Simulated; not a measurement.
# Simulated STM of Au(110)-(1x3)-Tl surface alloy, part 2 of 3

Aim: Tersoff-Hamann images and vacuum spectra of Au(110)-(1x3)-Tl surface alloy.

Plane-wave DFT, PBE-D3(BJ), built-in PAW (the session's first sound run).

So far, work function, upper face (eV): step 2 (relaxing the slab) 4.34.

## Step 3: Band densities for the images

This step: plane-wave DFT, PBE-D3(BJ), built-in PAW; Tersoff-Hamann images.

In the Tersoff-Hamann model the current follows the density of the states between the Fermi level and the bias, at the tip's place. That density is a faint tail, so the mesh is dense, empty bands are added and converged tightly, and narrow windows give the spectrum.

input.yaml

```yaml
crystal:
  lattice:
    - [12.24, 0.0, 0.0]
    - [0.0, 2.8849956672, 0.0]
    - [0.0, 0.0, 23.2139913345]
  atoms:
    - { symbol: Au, position: [1.7e-09, 0.0, 0.3661584894] }
    - { symbol: Au, position: [0.3333333317, 0.0, 0.3661584894] }
    - { symbol: Au, position: [0.6666666667, 0.0, 0.3661584894] }
    - { symbol: Au, position: [0.1666666667, 0.5, 0.4282976456] }
    - { symbol: Au, position: [0.5000000017, 0.5, 0.4282976456] }
    - { symbol: Au, position: [0.8333333317, 0.5, 0.4282976456] }
    - { symbol: Au, position: [0.0013771778, 0.0, 0.4917495615] }
    - { symbol: Au, position: [0.3319561555, 0.0, 0.4917495615] }
    - { symbol: Au, position: [0.6666666667, 0.0, 0.4966891898] }
    - { symbol: Au, position: [0.1666666667, 0.5, 0.5604841169] }
    - { symbol: Au, position: [0.5039135914, 0.5, 0.5589093532] }
    - { symbol: Au, position: [0.8294197419, 0.5, 0.5589093532] }
    - { symbol: Au, position: [-0.0044673843, 0.0, 0.6160639601] }
    - { symbol: Au, position: [0.3378007176, 0.0, 0.6160639601] }
    - { symbol: Tl, position: [0.6666666667, 0.0, 0.6454762832] }
kpoints:
  mp_grid: { grid: [6, 20, 1] }
hamiltonian:
  xc: pbe
  dispersion: d3bj
scf:
  occupations: { method: fermi_dirac, width: 0.05 }
  convergence: { dr2_threshold: 1.0e-09 }
  n_extra_bands: 30
efield:
  axis: 3
  dipole_correction: true
  ramp_position: 0.97
  ramp_width: 0.06
output:
  band_densities:
    - { e_range: [-0.05, 0] }
    - { e_range: [-0.4, 0] }
    - { e_range: [-1.2, 0] }
    - { e_range: [0, 0.05] }
    - { e_range: [0, 0.4] }
    - { e_range: [0, 1.2] }
    - { e_range: [-2.0, -1.8] }
    - { e_range: [-1.8, -1.6] }
    - { e_range: [-1.6, -1.4] }
    - { e_range: [-1.4, -1.2] }
    - { e_range: [-1.2, -1.0] }
    - { e_range: [-1.0, -0.8] }
    - { e_range: [-0.8, -0.6] }
    - { e_range: [-0.6, -0.4] }
    - { e_range: [-0.4, -0.2] }
    - { e_range: [-0.2, 0.0] }
    - { e_range: [0.0, 0.2] }
    - { e_range: [0.2, 0.4] }
    - { e_range: [0.4, 0.6] }
    - { e_range: [0.6, 0.8] }
    - { e_range: [0.8, 1.0] }
    - { e_range: [1.0, 1.2] }
    - { e_range: [1.2, 1.4] }
    - { e_range: [1.4, 1.6] }
    - { e_range: [1.6, 1.8] }
    - { e_range: [1.8, 2.0] }
  band_residual_tolerance: 0.0001
  dos: { projected: true, e_range: [-5, 4] }
  write_potential: true
  write_density: true
  volumetric_format: npy
```

Run with:

```bash
> dft run input.yaml --threads 4 --pin off --max-ram 12288MiB --backend cpu --events-out ev --progress --plain --runs-dir out
```

Numbers of over 12 decimals in the logs are rounded to 6 here.

The program printed:

```text
[...]
Crystal: 15 atoms, lattice volume = 819.741 Å³
Basis set: ecut = 420 eV, 15985 PW (Γ)
Bands: 170, of which v1, the nominal top of the filled ones, is band 140 counted from 1 (139 counted from 0)
Symmetry: 4 space group operations
[...]
k-points: 44 of 120
[...]
SCF iter   1: F=—  HF=-195537.775506 eV  |F-HF|=—  |Δ(HF+E_count)|=         —  Δρ=2.09e-3  dr2=3.20e-1  ethr=1.77e-3  p=0.093 e·Å  D=2.05e-2 V/Å  ΔV_dip=-0.48 eV  dr2_dipole=7.97e-3  V_vac-E_F(+/−)=4.19/4.67 eV  ⟨swp⟩=7.1  Hψ=30262  notcnv=0  defer=522
[...]
SCF iter  10: F=-195537.780176 eV  HF=-195537.780176 eV  |F-HF|=7.57e-10  |Δ(HF+E_count)|=   9.66e-9  Δρ=1.84e-7  dr2=3.33e-10  ethr=1.00e-12  p=0.118 e·Å  D=2.60e-2 V/Å  ΔV_dip=-0.60 eV  dr2_dipole=1.68e-12  V_vac-E_F(+/−)=4.41/5.01 eV  ⟨swp⟩=22.3  Hψ=37123  notcnv=0
SCF 1 converged in 10 iterations: F = -195537.780176 eV  dr2 = 3.33e-10
[...]
WARN: The output density's exchange-correlation potential varies sharply where the density is thin. Do not read a vacuum level from v_tot or v_xc, or from such a field of the output density. On a cell that repeats whose density bears no net charge and no dipole along the vacuum's axis use v_es (v_loc + v_h of the components); under efield.dipole_correction with no amplitude use v_es + v_field, which holds any externa [...]
SCF converged after 10 iterations
Free energy (F): -195537.780176 eV
[...]
Internal energy: -195537.739430 eV  (E = F + TS)
E sigma→0 (E₀):  -195537.759803 eV
Entropy (-TS):   -0.040746 eV (-2.716 meV/atom)
Fermi energy:    3.112521 eV
Dipole field:    D = 0.025953 V/Å  (p = 0.117573 e·Å, saw-weighted, corrected)
Work function:   Φ+ = 4.4124 eV   Φ− = 5.0149 eV
[...]
--- Band table (eV; the first three rows and the last of 44) ---
  k-point 0: bands = [... 136 lower, 1.4539, 1.5702, 1.5834, 1.6573, 2.0087, 2.0617, 2.5666, 3.4094, ... 26 higher]
  k-point 1: bands = [... 136 lower, 1.3763, 1.4881, 1.7428, 1.7520, 2.1529, 2.1830, 2.6967, 3.4925, ... 26 higher]
  k-point 2: bands = [... 136 lower, 1.3433, 1.4226, 1.9162, 2.0839, 2.4680, 2.4700, 3.0137, 3.6958, ... 26 higher]
  k-point 43: bands = [... 136 lower, 3.5581, 3.7589, 3.8244, 4.2894, 4.3570, 4.5633, 4.9526, 5.6062, ... 26 higher]
--- Band densities, each state counted as filled ---
  window                                       electrons  max residual (eV)  cut levels
  e_range: [-0.05, 0]                           0.266667             3.5e-6           0
  e_range: [-0.4, 0]                            1.850000             3.5e-6           0
  e_range: [-1.2, 0]                            5.883333             3.5e-6           0
  e_range: [0, 0.05]                            0.200000             4.4e-6           0
  e_range: [0, 0.4]                             1.883333             3.2e-5           0
  e_range: [0, 1.2]                             5.816667             4.7e-5           0
  e_range: [-2, -1.8]                           7.000000             1.2e-6           0
  e_range: [-1.8, -1.6]                         5.783333             1.2e-6           0
  e_range: [-1.6, -1.4]                         1.216667             1.3e-6           0
  e_range: [-1.4, -1.2]                         1.016667             1.2e-6           0
  e_range: [-1.2, -1]                           0.900000             1.2e-6           0
  e_range: [-1, -0.8]                           1.066667             1.1e-6           0
  e_range: [-0.8, -0.6]                         1.150000             1.1e-6           0
  e_range: [-0.6, -0.4]                         0.916667             1.1e-6           0
  e_range: [-0.4, -0.2]                         0.733333             1.1e-6           0
  e_range: [-0.2, 0]                            1.116667             3.5e-6           0
  e_range: [0, 0.2]                             0.850000             2.3e-5           0
  e_range: [0.2, 0.4]                           1.033333             3.2e-5           0
  e_range: [0.4, 0.6]                           0.866667             3.2e-5           0
  e_range: [0.6, 0.8]                           1.083333             4.7e-5           0
  e_range: [0.8, 1]                             1.200000             3.4e-5           0
  e_range: [1, 1.2]                             0.783333             1.8e-5           0
  e_range: [1.2, 1.4]                           1.416667             2.8e-5           0
  e_range: [1.4, 1.6]                           1.300000             3.5e-5           0
  e_range: [1.6, 1.8]                           0.833333             3.2e-5           0
  e_range: [1.8, 2]                             1.116667             2.4e-5           0
```

It took 2.6 min on 4 threads of AMD EPYC 9R14 (Zen 4), shared host; peak memory 7.2 GiB.

The column dr2 measures how far the density is from self-consistency, as an energy; F and HF (Harris–Foulkes) agree once it is small.

Numbers from this step:

```
energy at zero smearing        : -195537.7598 eV
work function, upper face      : 4.412 eV
work function, lower face      : 5.015 eV
dipole along the normal        : 0.1176 e·Å
decay constant at -0.05 V      : 1.071 Å⁻¹
decay constant at -0.4 V       : 1.135 Å⁻¹
decay constant at -1.2 V       : 1.180 Å⁻¹
decay constant at +0.05 V      : 1.198 Å⁻¹
decay constant at +0.4 V       : 1.115 Å⁻¹
decay constant at +1.2 V       : 1.040 Å⁻¹
step between the vacuum levels : -0.6025 eV
```

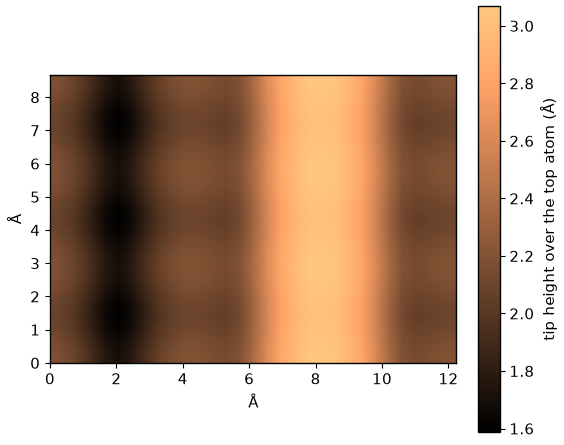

Tip height over the top atom over a1 and a2. Constant current at the density 1.096e-04 e/Å^3, sample bias +0.4 V. The cell is repeated, with its origin at the lower left corner.

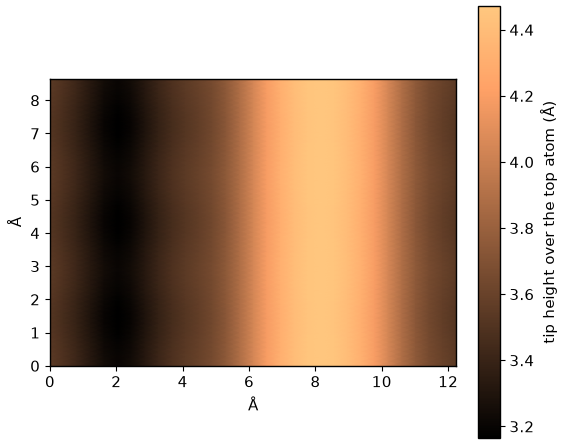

Tip height over the top atom over a1 and a2. Constant current at the density 4.121e-06 e/Å^3, sample bias +0.4 V. The cell is repeated, with its origin at the lower left corner.

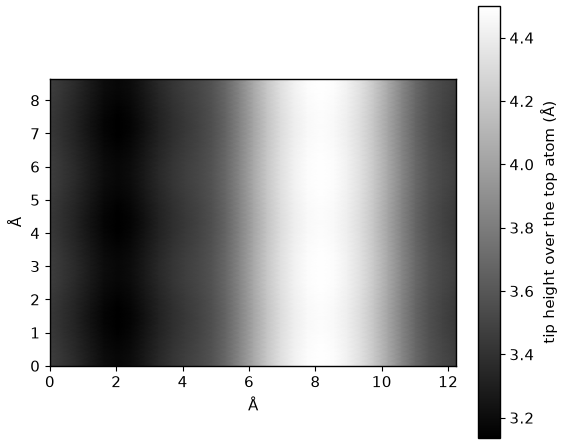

Tip height over the top atom over a1 and a2. Constant current at the density 4.874e-06 e/Å^3, sample bias -0.4 V. The cell is repeated, with its origin at the lower left corner.

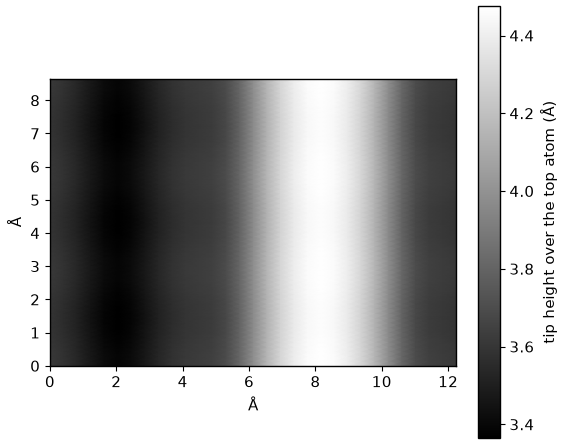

Tip height over the top atom over a1 and a2. Constant current at the density 1.082e-05 e/Å^3, sample bias -1.2 V. The cell is repeated, with its origin at the lower left corner.

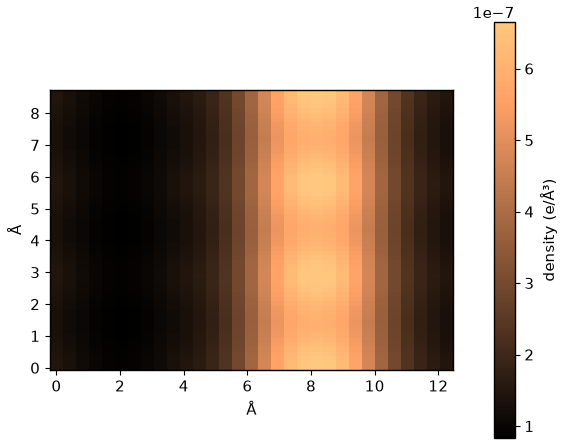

Density over a1 and a2. Constant height 4 Å over the top atom, sample bias +0.05 V. The cell is repeated, with its origin at the lower left corner.

The local density of states 4 A over the top atom by energy, zero at the Fermi level; values in e/(Å³ eV):

```
energy (eV)  mean over the cell  over Tl (atom 15)  over Au (atom 13)
      -1.90              3.3e-6             1.3e-5             1.3e-6
      -1.70              2.0e-6             6.2e-6             1.1e-6
      -1.50              1.9e-6             5.5e-6             1.1e-6
      -1.30              3.9e-6             3.3e-6             5.4e-6
      -1.10              3.5e-6             5.1e-6             4.0e-6
      -0.90              6.2e-6             1.7e-5             4.3e-6
      -0.70              1.2e-5             4.3e-5             3.1e-6
      -0.50              8.1e-6             3.0e-5             2.0e-6
      -0.30              7.8e-6             2.5e-5             2.9e-6
      -0.10              1.7e-5             5.6e-5             4.0e-6
      -0.03              1.8e-5             5.6e-5             5.3e-6
       0.03              5.8e-6             1.3e-5             2.9e-6
       0.10              5.7e-6             1.6e-5             2.4e-6
       0.30              1.5e-5             4.7e-5             4.7e-6
       0.50              9.7e-6             2.7e-5             4.9e-6
       0.70              3.7e-5             5.2e-5             3.7e-5
       0.90              3.2e-5             5.6e-5             3.2e-5
       1.10              2.0e-5             4.7e-5             1.3e-5
       1.30              5.2e-5             9.9e-5             4.6e-5
       1.50              5.0e-5             1.2e-4             3.6e-5
       1.70              5.3e-5             1.8e-4             1.7e-5
       1.90              7.2e-5             1.6e-4             4.5e-5
```

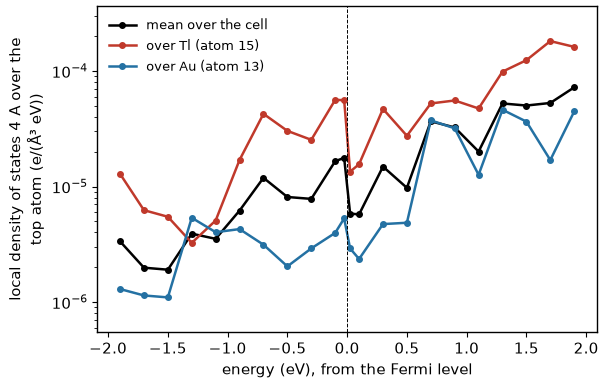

Local density of states 4 A over the top atom against energy.

States from 0 to 0.05 eV. The planar mean of the window's density by height over the top atom:

```
height over the top atom (Å)  planar mean of the window's density (e/Å³)
                        1.50                                      8.9e-5
                        1.75                                      5.3e-5
                        2.00                                      3.1e-5
                        2.25                                      1.8e-5
                        2.50                                      1.0e-5
                        2.75                                      5.6e-6
                        3.00                                      3.1e-6
                        3.25                                      1.7e-6
                        3.50                                      9.6e-7
                        3.75                                      5.3e-7
                        4.00                                      2.9e-7
                        4.25                                      1.6e-7
                        4.50                                      8.7e-8
                        4.75                                      4.8e-8
                        5.00                                      2.6e-8
                        5.25                                      1.4e-8
                        5.50                                      7.8e-9
                        5.75                                      4.3e-9
                        6.00                                      2.4e-9
                        6.25                                      1.3e-9
                        6.50                                     7.1e-10
                        6.75                                     3.9e-10
```

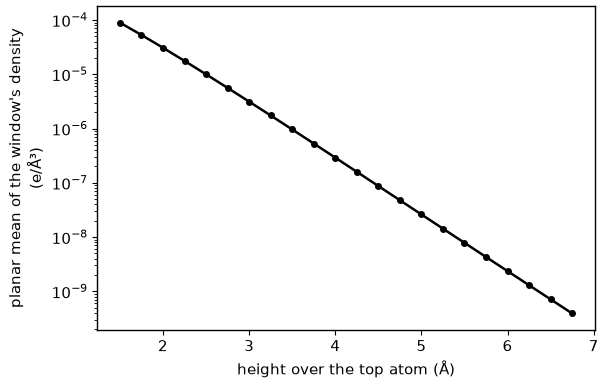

Planar mean of the window's density against height over the top atom.

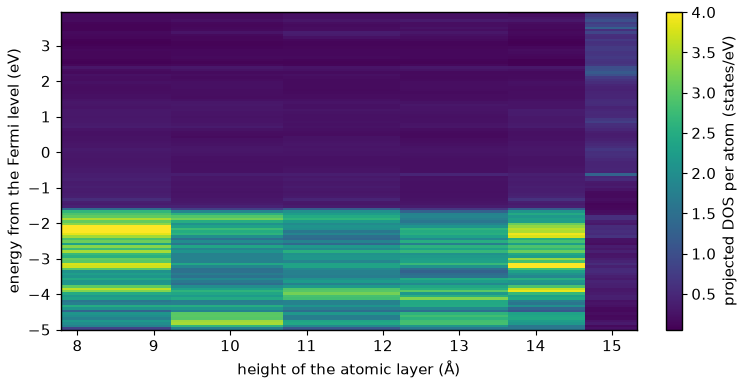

Projected DOS per atom over height of the atomic layer and energy from the Fermi level. Layers: Au3 Au3 Au3 Au3 Au2 Tl from below.

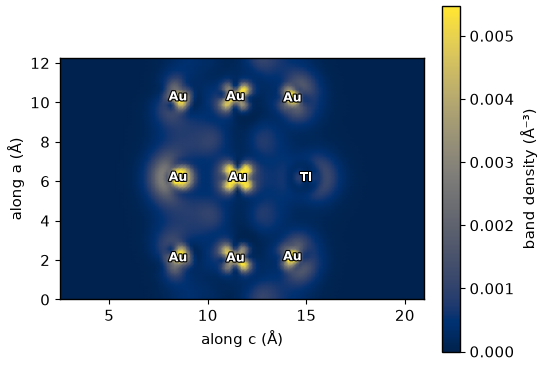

Band density in the ca plane at fractional y = 0.000, with atoms of Au and Tl within 0.2 Å of it. The map starts off the cell's origin, so that atoms lie inside it. The far vacuum is left out of the map.

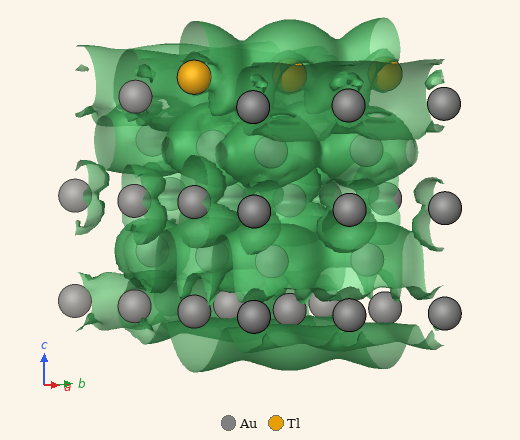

Surface of band density = 6.8e-4 Å⁻³, which holds about 70 % of the integral of its size. 1×2×1 cells are drawn.

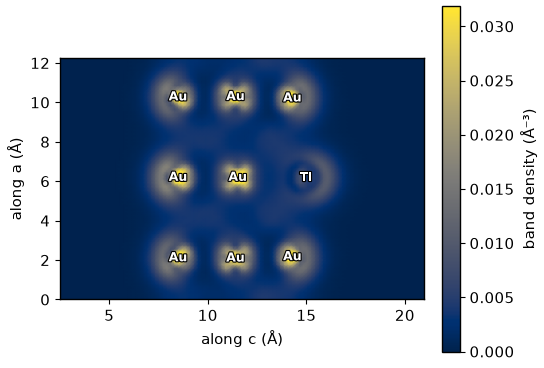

Band density in the ca plane at fractional y = 0.000, with atoms of Au and Tl within 0.2 Å of it. The map starts off the cell's origin, so that atoms lie inside it. The far vacuum is left out of the map.

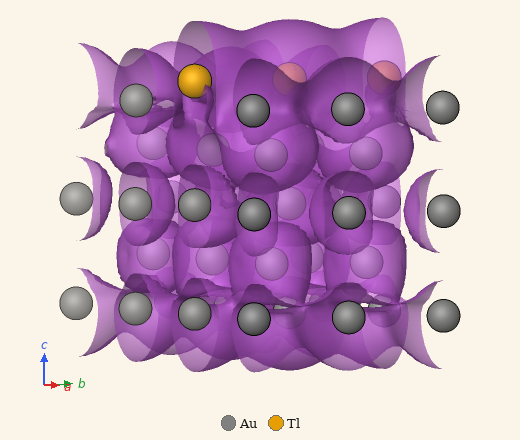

Surface of band density = 0.0043 Å⁻³, which holds about 70 % of the integral of its size. 1×2×1 cells are drawn.

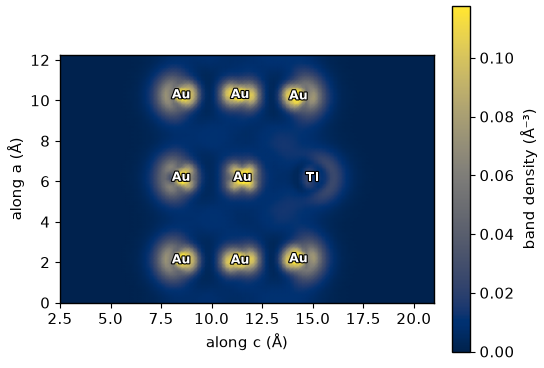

Band density in the ca plane at fractional y = 0.000, with atoms of Au and Tl within 0.2 Å of it. The map starts off the cell's origin, so that atoms lie inside it. The far vacuum is left out of the map.

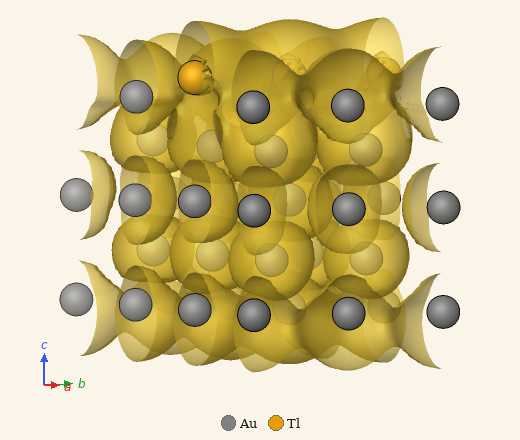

Surface of band density = 0.013 Å⁻³, which holds about 70 % of the integral of its size. 1×2×1 cells are drawn.

By hand: a state at energy E under a flat barrier decays with κ = 0.512 √(barrier in eV) Å⁻¹. For the window at +0.05 V the mean barrier is 4.41 − (+0.03) = 4.39 eV, so κ = 1.07 Å⁻¹ for states at the zone centre; the fit gives 1.20 Å⁻¹. It is larger, as for states with momentum along the surface, which decay faster.

Over the biases and setpoints the corrugation runs from 0.68 to 1.6 Å.

## Step 4: A changed input

A run with a changed input: it repeats the earlier run that gave the images with kpoints.mp_grid.grid from [6, 20, 1] to [2, 5, 1]; its output block differs too.

input.yaml, the sections that differ from step 3:

```yaml
kpoints:
  mp_grid: { grid: [2, 5, 1] }
output:
  band_densities: [{ e_range: [-0.4, 0] }, { e_range: [0, 0.4] }]
  write_potential: true
  write_density: true
  volumetric_format: npy
# crystal, hamiltonian, scf, efield: as in step 3
```

The program printed:

```text
[...]
Crystal: 15 atoms, lattice volume = 819.741 Å³
Basis set: ecut = 420 eV, 15985 PW (Γ)
Bands: 170, of which v1, the nominal top of the filled ones, is band 140 counted from 1 (139 counted from 0)
Symmetry: 4 space group operations
[...]
k-points: 6 of 10
[...]
SCF iter   1: F=—  HF=-195537.770035 eV  |F-HF|=—  |Δ(HF+E_count)|=         —  Δρ=2.85e-3  dr2=3.91e-1  ethr=1.77e-3  p=0.093 e·Å  D=2.05e-2 V/Å  ΔV_dip=-0.48 eV  dr2_dipole=1.20e-1  V_vac-E_F(+/−)=4.23/4.71 eV  ⟨swp⟩=7.3  Hψ=4190  notcnv=0  defer=56
[...]
SCF iter  11: F=-195537.765127 eV  HF=-195537.765127 eV  |F-HF|=1.75e-10  |Δ(HF+E_count)|=   2.24e-9  Δρ=1.26e-7  dr2=2.82e-10  ethr=1.00e-12  p=0.141 e·Å  D=3.11e-2 V/Å  ΔV_dip=-0.72 eV  dr2_dipole=4.81e-11  V_vac-E_F(+/−)=4.28/5.00 eV  ⟨swp⟩=15.3  Hψ=4170  notcnv=0
SCF 1 converged in 11 iterations: F = -195537.765127 eV  dr2 = 2.82e-10
[...]
SCF converged after 11 iterations
Free energy (F): -195537.765127 eV
[...]
Internal energy: -195537.721850 eV  (E = F + TS)
E sigma→0 (E₀):  -195537.743489 eV
Entropy (-TS):   -0.043276 eV (-2.885 meV/atom)
Fermi energy:    3.141799 eV
Dipole field:    D = 0.031109 V/Å  (p = 0.140931 e·Å, saw-weighted, corrected)
Work function:   Φ+ = 4.2760 eV   Φ− = 4.9981 eV
[...]
--- Band table (eV; the first three rows and the last of 6) ---
  k-point 0: bands = [... 136 lower, 1.5863, 1.6850, 1.7001, 1.7557, 2.0397, 2.1413, 2.5902, 3.4729, ... 26 higher]
  k-point 1: bands = [... 136 lower, 1.7478, 1.8995, 2.5066, 3.0136, 3.2817, 3.3360, 3.8922, 4.3200, ... 26 higher]
  k-point 2: bands = [... 136 lower, 3.3388, 3.5848, 3.7124, 4.3733, 4.9398, 5.2757, 5.3278, 5.5347, ... 26 higher]
  k-point 5: bands = [... 136 lower, 3.0122, 3.0958, 3.8465, 4.3811, 4.4133, 4.9509, 5.3527, 5.5868, ... 26 higher]
--- Band densities, each state counted as filled ---
  window                                       electrons  max residual (eV)  cut levels
  e_range: [-0.4, 0]                            1.800000             2.6e-6           0
  e_range: [0, 0.4]                             1.800000             2.2e-5           0
```

It took 18 s on 4 threads; peak memory 3 GiB; 72 s of CPU time.

```
                      quantity  this run  earlier run  difference
work function, upper face (eV)     4.276        4.412       -0.14
work function, lower face (eV)     4.998        5.015      -0.017
 dipole along the normal (e·Å)    0.1409       0.1176       0.023
decay constant at -0.4 V (Å⁻¹)     1.343        1.135        0.21
decay constant at +0.4 V (Å⁻¹)     1.125        1.115      0.0093
```

What moves beyond 0.01 in its unit (for the dipole 0.5 % and 5e-5 e·Å): dipole along the normal (+0.0234 e·Å), decay constant at -0.4 V (+0.208 Å⁻¹), work function, upper face (-0.136 eV) and work function, lower face (-0.0168 eV).

The change shows in the results, which are not taken further.

(Part 2 of 3 ends here.)

[Logs are printed without paths, hosts, clocks, repeated set-up lines and the standing remarks that a program may print on its own settings, such as how far it seeks lower states.]

[Hosts, paths, dates, database ids (printed as entryN), source tags and the programs' standing remarks are cut or masked in the printed files.]
